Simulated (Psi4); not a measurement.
# Excited-state calculation, with input and output: SiClF2

SiClF2, multiplicity 2, SMILES F[Si](F)Cl, computed with TDHF/cc-pVTZ, UHF (Psi4 1.11).

The geometry comes from this level: PBE0-D4/def2-TZVP.

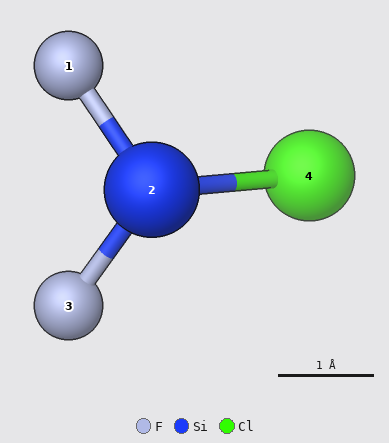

*The structure (ball-and-stick view, seen at a tilt; atoms are numbered from 1 in the order of the input).*

## Input (calc.inp)
```python
memory 1.6 GB

molecule mol {
  0 2
  F
  Si 1 1.58477
  F 2 1.584644 1 106.956
  Cl 2 2.035544 3 108.93432 1 -117.58997
  symmetry c1
}

set globals {
  basis cc-pVTZ
  reference uhf
  scf_type disk_df
  save_jk true
  screening density
}

from psi4.driver.procrouting.response.scf_response import tdscf_excitations
energy_value, wavefunction = energy("hf", return_wfn=True)
states = tdscf_excitations(wavefunction, states=3, tda=False)
print_variables()
```

Launched with:
```bash
psi4 -i calc.inp -o calc.out -n 1
```

## Output
```
Psi4 1.11 release

   => Loading Basis Set <=

    Name: CC-PVTZ
    Role: ORBITAL
    Keyword: BASIS

         ---------------------------------------------------------
                                   SCF
                              UHF Reference
                        1 Threads,   1525 MiB Core
         ---------------------------------------------------------

  ==> Geometry <==

    Molecular point group: c1
    Full point group: C1

    Geometry (in Angstrom), charge = 0, multiplicity = 2:

       Center              X                  Y                   Z               Mass
    ------------   -----------------  -----------------  -----------------  -----------------
         F           -0.591155668679    -0.023677231598    -1.602237660156    18.998403162730
         SI          -0.591155668679    -0.023677231598    -0.017467660156    27.976926534650
         F           -0.591155668679    -1.539435171175     0.444673525354    18.998403162730
         CL           1.115299564410     0.868174202385     0.642873867468    34.968852682000

  Running in c1 symmetry.

  Rotational constants: A =      0.24566  B =      0.11762  C =      0.08516 [cm^-1]
  Rotational constants: A =   7364.74969  B =   3526.11847  C =   2553.02865 [MHz]
  Nuclear repulsion =  217.599315207148237

  Charge       = 0
  Multiplicity = 2
  Electrons    = 49
  Nalpha       = 25
  Nbeta        = 24

  ==> Algorithm <==

  SCF Algorithm Type is DISK_DF.
  DIIS enabled.
  MOM disabled.
  Fractional occupation disabled.
  Guess Type is SAD.
  Energy threshold   = 1.00e-06
  Density threshold  = 1.00e-06
  Integral threshold = 1.00e-12

  ==> Primary Basis <==

  Basis Set: CC-PVTZ
    Blend: CC-PVTZ
    Number of shells: 44
    Number of basis functions: 128
    Number of Cartesian functions: 148
    Spherical Harmonics?: true
    Max angular momentum: 3

   => Loading Basis Set <=

    Name: (CC-PVTZ AUX)
    Role: JKFIT
    Keyword: DF_BASIS_SCF

  ==> Integral Setup <==

  ==> DiskDFJK: Density-Fitted J/K Matrices <==

    J tasked:                  Yes
    K tasked:                  Yes
    wK tasked:                  No
    Integrals threads:           1
    Memory [MiB]:             1144
    Algorithm:                Core
    Integral Cache:           NONE
    Schwarz Cutoff:          1E-12
    Fitting Condition:       1E-10

   => Auxiliary Basis Set <=

  Basis Set: (CC-PVTZ AUX)
    Blend: CC-PVTZ-JKFIT
    Number of shells: 124
    Number of basis functions: 400
    Number of Cartesian functions: 482
    Spherical Harmonics?: true
    Max angular momentum: 4

  Minimum eigenvalue in the overlap matrix is 4.2835621252E-03.
  Reciprocal condition number of the overlap matrix is 1.0544627429E-03.
    Using symmetric orthogonalization.

  ==> Pre-Iterations <==

  SCF Guess: Superposition of Atomic Densities via on-the-fly atomic UHF (no occupation information).

   -------------------------
    Irrep   Nso     Nmo
   -------------------------
     A        128     128
   -------------------------
    Total     128     128
   -------------------------

  ==> Iterations <==

                           Total Energy        Delta E     RMS |[F,P]|

   @DF-UHF iter SAD:  -946.82066631036355   -9.46821e+02   0.00000e+00
   @DF-UHF iter   1:  -947.49291391121085   -6.72248e-01   3.48728e-03 DIIS/ADIIS
   @DF-UHF iter   2:  -947.54441841972471   -5.15045e-02   2.32190e-03 DIIS/ADIIS
   @DF-UHF iter   3:  -947.56812191331937   -2.37035e-02   2.31739e-04 DIIS/ADIIS
   @DF-UHF iter   4:  -947.56915385997081   -1.03195e-03   7.65775e-05 DIIS
   @DF-UHF iter   5:  -947.56927698089930   -1.23121e-04   2.43574e-05 DIIS
   @DF-UHF iter   6:  -947.56928959768595   -1.26168e-05   7.32500e-06 DIIS
   @DF-UHF iter   7:  -947.56929106968244   -1.47200e-06   2.87125e-06 DIIS
   @DF-UHF iter   8:  -947.56929135523910   -2.85557e-07   1.03799e-06 DIIS
   @DF-UHF iter   9:  -947.56929139333079   -3.80917e-08   3.57080e-07 DIIS
  Energy and wave function converged.

  ==> Post-Iterations <==

   @Spin Contamination Metric:   3.474937401E-03
   @S^2 Expected:                7.500000000E-01
   @S^2 Observed:                7.534749374E-01
   @S   Expected:                5.000000000E-01
   @S   Observed:                5.000000000E-01

    Orbital Energies [Eh]
    ---------------------

    Alpha Occupied:

       1A   -104.859152     2A    -68.915726     3A    -26.321750
       4A    -26.321713     5A    -10.585939     6A     -8.054473
       7A     -8.050850     8A     -8.050634     9A     -6.253354
      10A     -4.363249    11A     -4.356771    12A     -4.356352
      13A     -1.637568    14A     -1.618237    15A     -1.133369
      16A     -0.820211    17A     -0.749679    18A     -0.721032
      19A     -0.715390    20A     -0.688797    21A     -0.668918
      22A     -0.608132    23A     -0.510547    24A     -0.500688
      25A     -0.403677

    Alpha Virtual:

      26A      0.138343    27A      0.143746    28A      0.188391
      29A      0.255832    30A      0.320017    31A      0.334955
      32A      0.353324    33A      0.368778    34A      0.402915
      35A      0.440567    36A      0.497685    37A      0.511220
      38A      0.519722    39A      0.575551    40A      0.655621
      41A      0.689893    42A      0.696705    43A      0.744237
      44A      0.801969    45A      0.835107    46A      0.896255
      47A      0.982516    48A      1.021877    49A      1.046117
      50A      1.073052    51A      1.086960    52A      1.110838
      53A      1.163745    54A      1.181085    55A      1.232973
      56A      1.240263    57A      1.262025    58A      1.327095
      59A      1.355935    60A      1.388889    61A      1.429464
      62A      1.459842    63A      1.560725    64A      1.614412
      65A      1.864495    66A      1.923909    67A      2.236323
      68A      2.239107    69A      2.247913    70A      2.273556
      71A      2.273917    72A      2.277409    73A      2.313727
      74A      2.318010    75A      2.331054    76A      2.384275
      77A      2.385226    78A      2.407425    79A      2.460642
      80A      2.513892    81A      2.531839    82A      2.574922
      83A      2.578196    84A      2.781934    85A      2.790817
      86A      2.838682    87A      2.846158    88A      2.873455
      89A      2.911862    90A      2.926979    91A      2.992788
      92A      3.018599    93A      3.194546    94A      3.398324
      95A      4.152030    96A      5.161818    97A      5.191902
      98A      5.204218    99A      5.216015   100A      5.328272
     101A      5.715824   102A      5.719064   103A      7.340385
     104A      7.344291   105A      7.362707   106A      7.363323
     107A      7.366681   108A      7.367679   109A      7.377758
     110A      7.392191   111A      7.397525   112A      7.400993
     113A      7.412106   114A      7.419790   115A      7.450235
     116A      7.456272   117A      8.863025   118A      8.882439
     119A      8.903927   120A      8.950520   121A      9.163480
     122A      9.184006   123A      9.196540   124A      9.244950
     125A      9.314544   126A      9.356523   127A     11.601714
     128A     11.652662

    Beta Occupied:

       1A   -104.857544     2A    -68.908792     3A    -26.318176
       4A    -26.318138     5A    -10.584166     6A     -8.050136
       7A     -8.049774     8A     -8.048023     9A     -6.241501
      10A     -4.352235    11A     -4.352087    12A     -4.343427
      13A     -1.626973    14A     -1.607649    15A     -1.120347
      16A     -0.799169    17A     -0.733399    18A     -0.713080
      19A     -0.699814    20A     -0.677277    21A     -0.665732
      22A     -0.579339    23A     -0.499194    24A     -0.498195

    Beta Virtual:

      25A      0.024749    26A      0.173156    27A      0.178860
      28A      0.193102    29A      0.280340    30A      0.348937
      31A      0.360258    32A      0.375104    33A      0.390466
      34A      0.428948    35A      0.453833    36A      0.507589
      37A      0.514333    38A      0.538844    39A      0.600957
      40A      0.666031    41A      0.701221    42A      0.702343
      43A      0.754054    44A      0.818495    45A      0.845790
      46A      0.906393    47A      0.987155    48A      1.028905
      49A      1.059276    50A      1.076383    51A      1.095944
      52A      1.123405    53A      1.191168    54A      1.204219
      55A      1.243070    56A      1.253264    57A      1.273886
      58A      1.359713    59A      1.361621    60A      1.409273
      61A      1.435556    62A      1.481029    63A      1.567382
      64A      1.621647    65A      1.869489    66A      1.930347
      67A      2.239157    68A      2.241159    69A      2.249101
      70A      2.276375    71A      2.278640    72A      2.306205
      73A      2.322844    74A      2.333785    75A      2.336794
      76A      2.385625    77A      2.387702    78A      2.412385
      79A      2.466133    80A      2.519834    81A      2.536478
      82A      2.577474    83A      2.579049    84A      2.788719
      85A      2.796221    86A      2.844431    87A      2.851392
      88A      2.884565    89A      2.917449    90A      2.929309
      91A      2.997494    92A      3.023628    93A      3.198742
      94A      3.404565    95A      4.157345    96A      5.168501
      97A      5.196726    98A      5.205978    99A      5.218400
     100A      5.331143   101A      5.722005   102A      5.726712
     103A      7.342394   104A      7.346030   105A      7.364175
     106A      7.365039   107A      7.368131   108A      7.369795
     109A      7.379325   110A      7.395120   111A      7.400350
     112A      7.404087   113A      7.414317   114A      7.423162
     115A      7.452932   116A      7.459264   117A      8.866911
     118A      8.885147   119A      8.907994   120A      8.954237
     121A      9.169482   122A      9.189892   123A      9.201877
     124A      9.248764   125A      9.320780   126A      9.362677
     127A     11.604639   128A     11.655747

    Final Occupation by Irrep:
              A
    DOCC [    24 ]
    SOCC [     1 ]
    NA   [    25 ]
    NB   [    24 ]

  @DF-UHF Final Energy:  -947.56929139333079

   => Energetics <=

    Nuclear Repulsion Energy =            217.5993152071482371
    One-Electron Energy =               -1748.4269120962496800
    Two-Electron Energy =                 583.2583054957706281
    Total Energy =                       -947.5692913933307864

  UHF NO Occupations:
  HONO-2 :   23  A 1.9997932
  HONO-1 :   24  A 1.9987510
  HONO-0 :   25  A 1.0000000
  LUNO+0 :   26  A 0.0012490
  LUNO+1 :   27  A 0.0002068
  LUNO+2 :   28  A 0.0001276
  LUNO+3 :   29  A 0.0000467

Computation Completed

Properties will be evaluated at   0.000000,   0.000000,   0.000000 [a0]

Properties computed using the SCF density matrix

 Multipole Moments:

 ------------------------------------------------------------------------------------
     Multipole            Electronic (a.u.)      Nuclear  (a.u.)        Total (a.u.)
 ------------------------------------------------------------------------------------

 L = 1.  Multiply by 2.5417464519 to convert [e a0] to [Debye]
 Dipole X            :         -0.3994044            0.0814684           -0.3179361
 Dipole Y            :         -0.3641068            0.6792972            0.3151904
 Dipole Z            :         -0.2693796            0.5031042            0.2337247
 Magnitude           :                                                    0.5050302

 ------------------------------------------------------------------------------------

	total time  =          5 seconds =       0.08 minutes

******************************************************************************************
**********                               WARNING                                **********
**********       The names of excited state variables changed between 1.5       **********
**********     and 1.6. For a quick solution, remove the symmetry specifier     **********
**********   from the variable name. For full details, see 'Notes on Psivars'   **********
**********                        in the documentation.                         **********
******************************************************************************************

         ---------------------------------------------------------
                         TDSCF excitation energies
         ---------------------------------------------------------

  ==> Options <==

     Residual threshold  : 1.0000e-04
     Initial guess       : denominators
     Reference           : UHF
     Solver type         : RPA (Hamiltonian)

  ==> Requested Excitations <==

      3 singlet states with A symmetry

  ==> Seeking the lowest 3 singlet states with A symmetry

                        Generalized Hamiltonian Solver

  ==> Options <==

    Max number of iterations        = 60
    Eigenvector tolerance           = 1.0000e-04
    Max number of expansion vectors = 600

  => Iterations <=
                              Max[D[value]]     Max[|R|]   # vectors
  HamiltonianSolver iter   1:   2.99782e-01  2.36607e-01     12
  HamiltonianSolver iter   2:   2.99799e-02  9.82591e-02     18
  HamiltonianSolver iter   3:   2.83132e-03  4.40334e-02     24
  HamiltonianSolver iter   4:   6.34193e-04  2.10719e-02     30
  HamiltonianSolver iter   5:   1.05858e-04  8.76497e-03     36
  HamiltonianSolver iter   6:   2.84760e-05  8.87752e-03     42
  HamiltonianSolver iter   7:   4.82852e-05  1.56457e-02     48
  HamiltonianSolver iter   8:   3.71560e-04  6.39225e-02     54
  HamiltonianSolver iter   9:   6.34581e-04  2.25164e-02     60
  HamiltonianSolver iter  10:   7.16490e-05  7.49878e-03     64
  HamiltonianSolver iter  11:   8.43403e-06  2.87767e-03     68
  HamiltonianSolver iter  12:   1.10165e-06  1.00502e-03     72
  HamiltonianSolver iter  13:   1.00685e-07  2.99714e-04     76
  HamiltonianSolver iter  14:   1.16225e-08  9.78189e-05     80      Converged

******************************************************************************************
**********                               WARNING                                **********
**********  Length-gauge rotatory strengths are **NOT** gauge-origin invariant  **********
******************************************************************************************

                                    Excitation Energy         Total Energy        Oscillator Strength             Rotatory Strength
     #   Sym: GS->ES (Trans)        au              eV              au          au (length)    au (velocity)    au (length)    au (velocity)
    ---- -------------------- --------------- --------------- --------------- --------------- --------------- --------------- ---------------
     1        A->A (1 A)       0.25028         6.81041        -947.31901       0.0709          0.0697          0.0000          0.0000
     2        A->A (1 A)       0.26414         7.18751        -947.30516       0.1996          0.1990         -0.0000         -0.0000
     3        A->A (1 A)       0.26513         7.21453        -947.30416       0.0339          0.0326         -0.0000         -0.0000

Contributing excitations and de-excitations
Only contributions with abs(coeff) > 1.00e-01 will be printed:

Excited State    1 (1 A):   0.25028 au   182.05 nm f = 0.0709
Alpha orbitals:
  Sums of squares: Xssq =  9.268103e-01; Yssq =  1.731532e-03; Xssq - Yssq =  9.250788e-01
     25a (a) ->  26a (a)   -0.927669 (86.057%)
     25a (a) ->  32a (a)    0.157966 ( 2.495%)
     25a (a) ->  34a (a)    0.100427 ( 1.009%)
Beta orbitals:
  Sums of squares: Xssq =  7.663321e-02; Yssq =  1.711990e-03; Xssq - Yssq =  7.492122e-02
     24a (b) ->  25a (b)    0.240814 ( 5.799%)

Excited State    2 (1 A):   0.26414 au   172.50 nm f = 0.1996
Alpha orbitals:
  Sums of squares: Xssq =  6.872441e-01; Yssq =  1.927665e-03; Xssq - Yssq =  6.853164e-01
     23a (a) ->  27a (a)    0.109975 ( 1.209%)
     25a (a) ->  27a (a)   -0.768751 (59.098%)
     25a (a) ->  29a (a)   -0.108406 ( 1.175%)
     25a (a) ->  30a (a)    0.122842 ( 1.509%)
     25a (a) ->  31a (a)    0.129965 ( 1.689%)
Beta orbitals:
  Sums of squares: Xssq =  3.171990e-01; Yssq =  2.515372e-03; Xssq - Yssq =  3.146836e-01
     23a (b) ->  25a (b)    0.511882 (26.202%)
     23a (b) ->  27a (b)   -0.137929 ( 1.902%)
     23a (b) ->  29a (b)   -0.116674 ( 1.361%)

Excited State    3 (1 A):   0.26513 au   171.85 nm f = 0.0339
Alpha orbitals:
  Sums of squares: Xssq =  3.339417e-01; Yssq =  2.648893e-03; Xssq - Yssq =  3.312928e-01
     25a (a) ->  27a (a)   -0.536700 (28.805%)
     25a (a) ->  30a (a)    0.125845 ( 1.584%)
Beta orbitals:
  Sums of squares: Xssq =  6.711452e-01; Yssq =  2.438037e-03; Xssq - Yssq =  6.687072e-01
     23a (b) ->  25a (b)   -0.755847 (57.131%)
     23a (b) ->  27a (b)    0.193290 ( 3.736%)
     23a (b) ->  29a (b)    0.181267 ( 3.286%)

******************************************************************************************
**********                               WARNING                                **********
**********       The names of excited state variables changed between 1.5       **********
**********     and 1.6. For a quick solution, remove the symmetry specifier     **********
**********   from the variable name. For full details, see 'Notes on Psivars'   **********
**********                        in the documentation.                         **********
******************************************************************************************

  Variable Map:
  ----------------------------------------------------------------------------
  "CURRENT ENERGY"           =>    -947.569291393331
  "CURRENT REFERENCE ENERGY" =>    -947.569291393331
  "DD SOLVATION ENERGY"      =>       0.000000000000
  "HF KINETIC ENERGY"        =>     947.395846104366
  "HF POTENTIAL ENERGY"      =>   -1894.965137497696
  "HF TOTAL ENERGY"          =>    -947.569291393331
  "HF VIRIAL RATIO"          =>       2.000183075839
  "NUCLEAR REPULSION ENERGY" =>     217.599315207148
  "ONE-ELECTRON ENERGY"      =>   -1748.426912096250
  "PCM POLARIZATION ENERGY"  =>       0.000000000000
  "PE ENERGY"                =>       0.000000000000
  "SCF ITERATION ENERGY"     =>    -947.569291393331
  "SCF ITERATIONS"           =>       9.000000000000
  "SCF TOTAL ENERGY"         =>    -947.569291393331
  "TWO-ELECTRON ENERGY"      =>     583.258305495771

  Array Variable Map:
  ----------------------------------------------------------------------------
  "CURRENT DIPOLE"           =>      -0.317936089351 ... 0.233724656314 1 by 3
  "SCF DIPOLE"               =>      -0.317936089351 ... 0.233724656314 1 by 3
  "SCF TOTAL ENERGIES"       =>    -946.820666310364 ... -947.569291393331 1 by 10

    Psi4 run time: 0:00:15.83
```

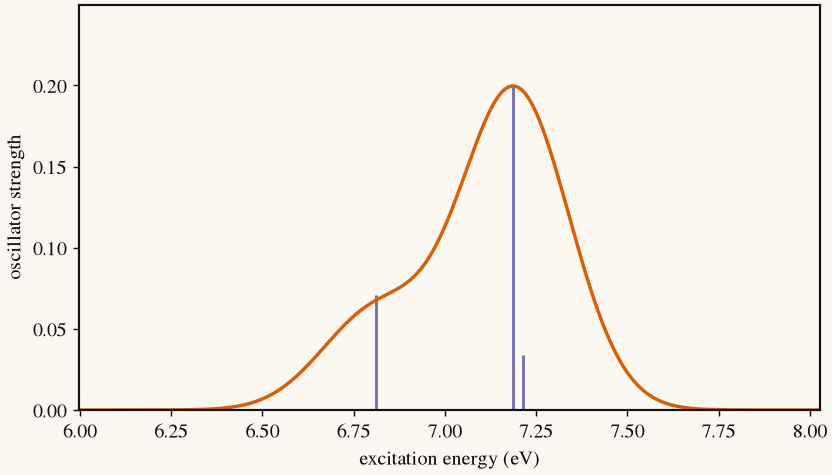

*Computed excitations as sticks (degenerate states added up, dark ones marked on the axis), with a Gaussian envelope of 0.35 eV full width at half maximum, scaled to the tallest.*

Of the 3 states the lowest lies at 6.81 eV (f = 0.071); the strongest line is at 7.19 eV, or 172 nm (f = 0.200).

## Key numbers

| quantity | value |
| --- | --- |
| outcome | converged |
| total energy | −947.569291 hartree |
| basis functions | 128 |
| ⟨S²⟩ | 0.753 |
| dipole moment | 1.28 D |
| lowest excitation | 6.81 eV |
| hardware | 1 thread of Intel Xeon (Sapphire Rapids), 16 GiB of memory available, shared host |
| wall time | 17 s |
| peak memory | 0.39 GiB |

## Remarks

Settings chosen away from the usual ones: screening set to density.
